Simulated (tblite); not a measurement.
## Run report: Si₄N₃H₁₃O, geometry relaxation (part 1 of 3)

- system: Si₄N₃H₁₃O
- method: GFN2-xTB geometry optimisation, gas phase (tblite 0.8.0)

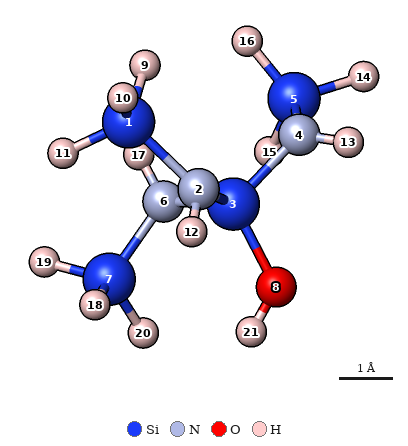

Fig. 1: The structure as given in the input (ball-and-stick view, seen at a tilt; atoms are numbered from 1 in the order of the input).

### Input file
```
{"job": {"kind": "relax", "xc": "GFN2-xTB", "basis": "xTB"}, "charge": 0, "multiplicity": 1}
Si     1.821793     2.559613     0.077154
N      1.791401     1.524407    -1.451838
Si     0.327128     0.490717    -1.647493
N     -1.054302     1.523834    -2.335874
Si    -2.679063     1.244292    -1.570399
N     -0.179078    -0.210077    -0.054048
Si     0.812866    -1.600118     0.525589
O      0.689212    -0.806770    -2.805728
H      0.540110     3.074764     0.323169
H      2.739384     3.624983    -0.094354
H      2.256153     1.748733     1.176877
H      2.687209     1.131299    -1.723747
H     -1.035465     1.678552    -3.345632
H     -3.681300     1.518407    -2.562866
H     -2.770874    -0.114970    -1.149547
H     -2.826280     2.098555    -0.463490
H     -0.499087     0.444857     0.650998
H      2.199727    -1.360886     0.259186
H      0.638053    -1.740988     1.926993
H      0.418273    -2.798248    -0.122855
H      1.219982    -1.592495    -2.584571
```

The first line tells a small driver script what to run in tblite; the rest is the geometry in Å.

Run as:
```bash
OMP_NUM_THREADS=1 python <driver script> task.json out
```

### What the program printed
```
step      E/eV     max force
  0    -721.76663    2.930
  1    -722.31085    1.784
  2    -722.66209    1.135
  3    -722.76605    0.756
  4    -722.85695    0.704
  5    -722.90303    0.836
  6    -722.98617    0.451
  7    -723.00853    0.343
  8    -723.03082    0.359
  9    -723.04696    0.358
 10    -723.05863    0.195
 11    -723.06565    0.169
 12    -723.07349    0.189
 13    -723.08398    0.282
 14    -723.09638    0.280
 15    -723.10617    0.189
 16    -723.11101    0.141
 17    -723.11428    0.130
 18    -723.11949    0.217
 19    -723.12617    0.267
 20    -723.13196    0.195
 21    -723.13579    0.152
 22    -723.13923    0.135
 23    -723.14414    0.226
 24    -723.15112    0.300
 25    -723.15790    0.243
 26    -723.16186    0.127
 27    -723.16412    0.118
 28    -723.16633    0.157
 29    -723.16982    0.141
 30    -723.17419    0.121
 31    -723.17640    0.115
 32    -723.17813    0.103
 33    -723.17944    0.082
 34    -723.18073    0.080
 35    -723.18192    0.070
 36    -723.18329    0.077
 37    -723.18475    0.084
 38    -723.18594    0.059
 39    -723.18670    0.048
 40    -723.18726    0.045
 41    -723.18790    0.070
 42    -723.18860    0.046
 43    -723.18919    0.051
 44    -723.18954    0.039
 45    -723.18984    0.040
 46    -723.19036    0.046
 47    -723.19112    0.057
 48    -723.19190    0.071
 49    -723.19251    0.059
 50    -723.19313    0.071
 51    -723.19433    0.103
 52    -723.19578    0.298
 53    -723.19944    0.196
 54    -723.20259    0.269
 55    -723.20612    0.214
 56    -723.20738    0.156
 57    -723.20847    0.106
 58    -723.21047    0.099
 59    -723.21528    0.168
 60    -723.21741    0.110
 61    -723.21965    0.148
 62    -723.22059    0.184
 63    -723.22194    0.134
 64    -723.22335    0.163
 65    -723.22544    0.144
 66    -723.22652    0.159
 67    -723.22916    0.191
 68    -723.23123    0.140
 69    -723.23300    0.099
 70    -723.23363    0.163
 71    -723.23406    0.123
 72    -723.23483    0.062
 73    -723.23568    0.065
 74    -723.23753    0.141
 75    -723.23912    0.114
 76    -723.24047    0.124
 77    -723.24141    0.083
 78    -723.24264    0.076
 79    -723.24357    0.121
 80    -723.24453    0.085
 81    -723.24512    0.047
 82    -723.24559    0.042
 83    -723.24602    0.072
 84    -723.24642    0.083
 85    -723.24680    0.056
 86    -723.24712    0.045
 87    -723.24739    0.041
 88    -723.24765    0.052
 89    -723.24800    0.043
 90    -723.24835    0.040
 91    -723.24878    0.056
 92    -723.24928    0.057
 93    -723.24975    0.056
 94    -723.25002    0.028
 95    -723.25015    0.024
 96    -723.25023    0.021
 97    -723.25037    0.033
 98    -723.25059    0.043
 99    -723.25088    0.039
100    -723.25116    0.028
101    -723.25138    0.038
102    -723.25159    0.041
103    -723.25182    0.037
104    -723.25211    0.045
105    -723.25241    0.044
106    -723.25269    0.054
107    -723.25312    0.055
108    -723.25371    0.065
109    -723.25430    0.060
110    -723.25477    0.048
111    -723.25520    0.056
112    -723.25575    0.067
113    -723.25657    0.080
114    -723.25756    0.073
115    -723.25852    0.056
116    -723.25945    0.061
117    -723.26014    0.089
118    -723.26080    0.102
119    -723.26150    0.066
120    -723.26196    0.034
121    -723.26214    0.034
122    -723.26250    0.043
123    -723.26287    0.061
124    -723.26327    0.048
125    -723.26353    0.059
126    -723.26370    0.026
127    -723.26385    0.033
128    -723.26404    0.031
129    -723.26427    0.034
130    -723.26445    0.028
131    -723.26465    0.037
132    -723.26485    0.036
133    -723.26512    0.036
134    -723.26541    0.041
135    -723.26568    0.033
136    -723.26594    0.045
137    -723.26623    0.044
138    -723.26659    0.053
139    -723.26702    0.048
140    -723.26745    0.062
141    -723.26784    0.046
142    -723.26820    0.040
143    -723.26856    0.044
144    -723.26887    0.039
145    -723.26919    0.038
146    -723.26940    0.028
147    -723.26966    0.033
148    -723.27001    0.039
149    -723.27037    0.034
150    -723.27066    0.033
151    -723.27083    0.023
152    -723.27093    0.016
153    -723.27102    0.021
154    -723.27111    0.027
155    -723.27120    0.029
156    -723.27129    0.025
157    -723.27142    0.023
158    -723.27151    0.023
159    -723.27161    0.022
160    -723.27167    0.017
161    -723.27172    0.015
162    -723.27177    0.017
163    -723.27185    0.024
164    -723.27194    0.023
165    -723.27203    0.020
166    -723.27210    0.015
167    -723.27216    0.017
168    -723.27223    0.020
169    -723.27232    0.027
170    -723.27242    0.026
171    -723.27254    0.025
172    -723.27273    0.038
173    -723.27294    0.041
174    -723.27316    0.036
175    -723.27335    0.037
176    -723.27354    0.034
177    -723.27375    0.053
178    -723.27393    0.078
179    -723.27425    0.050
180    -723.27457    0.020
181    -723.27472    0.032
182    -723.27485    0.037
183    -723.27510    0.046
184    -723.27548    0.045
185    -723.27576    0.028
186    -723.27591    0.027
187    -723.27601    0.031
188    -723.27606    0.026
189    -723.27620    0.028
190    -723.27636    0.030
191    -723.27662    0.025
192    -723.27682    0.023
193    -723.27695    0.021
194    -723.27705    0.020
195    -723.27714    0.025
196    -723.27724    0.025
197    -723.27732    0.023
198    -723.27739    0.019
199    -723.27744    0.019
200    -723.27751    0.017
201    -723.27751    0.017
202    -723.27944    0.040
203    -723.27996    0.104
204    -723.28083    0.045
205    -723.28140    0.088
206    -723.28182    0.121
207    -723.28193    0.116
208    -723.28271    0.061
209    -723.28308    0.156
210    -723.28281    0.084
211    -723.28329    0.066
212    -723.28333    0.076
213    -723.28353    0.248
214    -723.28357    0.135
215    -723.28454    0.049
216    -723.28472    0.093
217    -723.28496    0.049
218    -723.28519    0.027
219    -723.28540    0.022
220    -723.28548    0.042
221    -723.28555    0.023
222    -723.28561    0.053
223    -723.28573    0.016
224    -723.28574    0.047
225    -723.28586    0.016
226    -723.28594    0.029
227    -723.28601    0.015
228    -723.28603    0.024
229    -723.28607    0.015
230    -723.28607    0.017
231    -723.28611    0.015
232    -723.28613    0.014
233    -723.28617    0.019
234    -723.28625    0.020
235    -723.28635    0.031
236    -723.28641    0.026
237    -723.28634    0.052
238    -723.28649    0.020
239    -723.28649    0.020
240    -723.28653    0.014
241    -723.28656    0.012
242    -723.28661    0.030
243    -723.28669    0.034
244    -723.28680    0.035
245    -723.28633    0.084
246    -723.28568    0.154
247    -723.28516    0.131
248    -723.28645    0.055
249    -723.28659    0.098
250    -723.28695    0.030
251    -723.28703    0.029
252    -723.28707    0.034
253    -723.28715    0.024
254    -723.28722    0.015
255    -723.28730    0.030
256    -723.28738    0.024
257    -723.28738    0.035
258    -723.28747    0.031
259    -723.28748    0.026
260    -723.28754    0.015
261    -723.28756    0.015
262    -723.28758    0.010
263    -723.28759    0.012
264    -723.28761    0.012
265    -723.28762    0.013
266    -723.28762    0.004
```

### Trajectory as extended XYZ (Å, eV, eV/Å), 26 frames, from step=0 to step=266
```
21
Properties=species:S:1:pos:R:3:forces:R:3 step=0 energy=-721.76663
Si    1.8218    2.5596    0.0772    0.4230  -1.8970  -2.1930
N     1.7914    1.5244   -1.4518   -1.1890   0.2860   1.5930
Si    0.3271    0.4907   -1.6475   -0.1600  -0.1910  -1.2450
N    -1.0543    1.5238   -2.3359    0.2860  -1.6160   1.3650
Si   -2.6791    1.2443   -1.5704    1.9720  -0.1290  -1.7230
N    -0.1791   -0.2101   -0.0540    1.3650  -0.7540  -0.8430
Si    0.8129   -1.6001    0.5256   -1.1280   2.0160  -0.6060
O     0.6892   -0.8068   -2.8057   -0.2290   1.3030   1.6970
H     0.5401    3.0748    0.3232   -1.2680   0.4080   0.1250
H     2.7394    3.6250   -0.0944    0.7570   0.6970  -0.3250
H     2.2562    1.7487    1.1769    0.2200  -0.4380   0.6070
H     2.6872    1.1313   -1.7237   -0.4360   0.1270   0.0640
H    -1.0355    1.6786   -3.3456    0.0990  -0.2210   0.7380
H    -3.6813    1.5184   -2.5629   -0.3370   0.1850  -0.4450
H    -2.7709   -0.1150   -1.1495   -0.1950  -0.7490   0.2360
H    -2.8263    2.0986   -0.4635   -0.0260   0.9120   1.0520
H    -0.4991    0.4449    0.6510    0.1680  -0.2270  -0.4220
H     2.1997   -1.3609    0.2592    0.8010   0.0890  -0.1520
H     0.6381   -1.7410    1.9270   -0.2330   0.0350   0.9500
H     0.4183   -2.7982   -0.1229   -0.3700  -0.7780  -0.5790
H     1.2200   -1.5925   -2.5846   -0.5210   0.9420   0.1070
21
Properties=species:S:1:pos:R:3:forces:R:3 step=11 energy=-723.06565
Si    1.8205    2.5192    0.0544   -0.0680  -0.0140  -0.0790
N     1.6851    1.5310   -1.3626   -0.0060  -0.0300   0.0310
Si    0.3312    0.4740   -1.6473    0.0040   0.0100   0.0180
N    -1.0444    1.3204   -2.2358   -0.0110   0.0310   0.0300
Si   -2.6372    1.1960   -1.5781    0.0130   0.0250   0.0540
N    -0.0823   -0.2648   -0.1306    0.0120  -0.0060  -0.0270
Si    0.8243   -1.5757    0.5198   -0.0460   0.0260  -0.0500
O     0.6748   -0.6524   -2.7707    0.1300   0.0530   0.0820
H     0.4758    3.0647    0.2851    0.1520  -0.0270   0.0220
H     2.7976    3.5800   -0.2298   -0.0380  -0.1200  -0.0370
H     2.2738    1.7201    1.2136   -0.0430   0.1140  -0.0460
H     2.5531    1.1998   -1.7530   -0.0220   0.1420  -0.0470
H    -0.9329    1.6570   -3.1754   -0.0820   0.0740   0.0270
H    -3.5884    1.5582   -2.6333    0.0650   0.0070  -0.0120
H    -2.8471   -0.1826   -1.1222   -0.1270   0.1090   0.0220
H    -2.7515    2.1523   -0.4551    0.0140  -0.1240  -0.0730
H    -0.4943    0.3917    0.5099   -0.0030  -0.1520   0.0420
H     2.2687   -1.3868    0.2581   -0.0720  -0.1050   0.0780
H     0.5590   -1.6494    1.9561   -0.0060   0.0310  -0.0490
H     0.3767   -2.7900   -0.1867    0.0820   0.0530   0.0530
H     1.1534   -1.4245   -2.4888    0.0540  -0.0980  -0.0410
21
Properties=species:S:1:pos:R:3:forces:R:3 step=22 energy=-723.13923
Si    1.8187    2.5426    0.0456    0.1020  -0.0760  -0.0460
N     1.6747    1.5420   -1.3536   -0.0530   0.0150   0.0070
Si    0.3571    0.4555   -1.6412   -0.0730  -0.0200  -0.0840
N    -1.0492    1.2711   -2.2113   -0.0770  -0.0090   0.0050
Si   -2.6492    1.2045   -1.5657   -0.0530  -0.0320  -0.0800
N    -0.0734   -0.3169   -0.1546    0.0400  -0.0490   0.0190
Si    0.8261   -1.6135    0.5263    0.0200   0.0050   0.0710
O     0.8167   -0.6312   -2.7601    0.0320  -0.0280  -0.0660
H     0.4938    3.1089    0.3134    0.0830   0.0400  -0.0320
H     2.8434    3.5212   -0.3341   -0.0500   0.0250   0.0740
H     2.2563    1.7837    1.2378   -0.0190   0.0690  -0.0820
H     2.5044    1.3526   -1.8903   -0.0060   0.1090   0.0350
H    -0.9581    1.7364   -3.0979    0.1070  -0.0350   0.0450
H    -3.5215    1.5952   -2.6816    0.0230   0.0550   0.0900
H    -3.0176   -0.1333   -1.0998    0.0300  -0.0340  -0.0220
H    -2.7487    2.1219   -0.4227   -0.0160   0.0690   0.0090
H    -0.5503    0.2866    0.4900   -0.0250  -0.0180  -0.0060
H     2.2840   -1.4822    0.3451   -0.0360   0.0100   0.0150
H     0.5069   -1.6069    1.9538   -0.0150  -0.0800  -0.0270
H     0.4164   -2.8340   -0.1828    0.0020  -0.0250   0.0460
H     1.1852   -1.4659   -2.4886   -0.0150   0.0110   0.0290
21
Properties=species:S:1:pos:R:3:forces:R:3 step=33 energy=-723.17944
Si    1.8378    2.5731    0.0199    0.0390   0.0070   0.0000
N     1.6414    1.5737   -1.3727   -0.0380   0.0050   0.0370
Si    0.3775    0.4158   -1.6504   -0.0440   0.0310   0.0290
N    -1.0662    1.1808   -2.2121   -0.0090   0.0240  -0.0090
Si   -2.6683    1.2180   -1.5687    0.0000  -0.0030  -0.0440
N    -0.0336   -0.3826   -0.1725    0.0330  -0.0080   0.0330
Si    0.8311   -1.6713    0.5680    0.0100  -0.0330   0.0270
O     0.9158   -0.6382   -2.7699    0.0070   0.0230   0.0440
H     0.5592    3.2264    0.2986   -0.0430   0.0040   0.0130
H     2.8701    3.5482   -0.3393    0.0170  -0.0020  -0.0280
H     2.2725    1.8249    1.2137   -0.0340  -0.0110  -0.0650
H     2.4162    1.5298   -2.0119   -0.0120  -0.0040  -0.0090
H    -0.9171    1.7732   -3.0103    0.0160   0.0050  -0.0330
H    -3.5240    1.7139   -2.6525    0.0360  -0.0230   0.0000
H    -3.0750   -0.1189   -1.1354    0.0270  -0.0130  -0.0190
H    -2.7739    2.1385   -0.4271    0.0450   0.0260   0.0640
H    -0.6117    0.1700    0.4335   -0.0290  -0.0040   0.0020
H     2.2867   -1.5173    0.4298   -0.0060   0.0110   0.0200
H     0.4396   -1.6977    1.9774    0.0000   0.0120  -0.0230
H     0.4512   -2.9182   -0.1106    0.0070  -0.0390  -0.0240
H     1.1864   -1.5037   -2.4800   -0.0230  -0.0090  -0.0160
21
Properties=species:S:1:pos:R:3:forces:R:3 step=44 energy=-723.18954
Si    1.8373    2.6069    0.0039   -0.0070  -0.0030  -0.0090
N     1.6095    1.6050   -1.3785    0.0120  -0.0040  -0.0120
Si    0.3767    0.4134   -1.6296   -0.0050   0.0060   0.0180
N    -1.0616    1.1684   -2.2187    0.0010   0.0010  -0.0070
Si   -2.6563    1.2339   -1.5693    0.0000  -0.0100   0.0130
N    -0.0171   -0.4026   -0.1566    0.0010  -0.0210  -0.0070
Si    0.8321   -1.7045    0.5831    0.0110  -0.0040   0.0100
O     0.9635   -0.6191   -2.7455    0.0030  -0.0030   0.0380
H     0.5689    3.2776    0.3025    0.0050   0.0160   0.0070
H     2.8889    3.5560   -0.3736   -0.0180  -0.0050   0.0020
H     2.2576    1.8209    1.1727    0.0040   0.0100   0.0230
H     2.3496    1.5878   -2.0579    0.0270   0.0070  -0.0030
H    -0.8924    1.7789   -2.9991    0.0100  -0.0010  -0.0290
H    -3.5019    1.7468   -2.6494    0.0000   0.0150   0.0000
H    -3.0650   -0.1116   -1.1675   -0.0100  -0.0230   0.0150
H    -2.7312    2.1309   -0.4033    0.0070  -0.0040   0.0100
H    -0.6607    0.0942    0.4320   -0.0030   0.0120  -0.0370
H     2.2865   -1.5308    0.4823    0.0010   0.0070  -0.0010
H     0.4050   -1.7329    1.9817   -0.0070  -0.0070  -0.0050
H     0.4830   -2.9641   -0.0971    0.0030   0.0250  -0.0150
H     1.1432   -1.5165   -2.4845   -0.0350  -0.0140  -0.0120
```
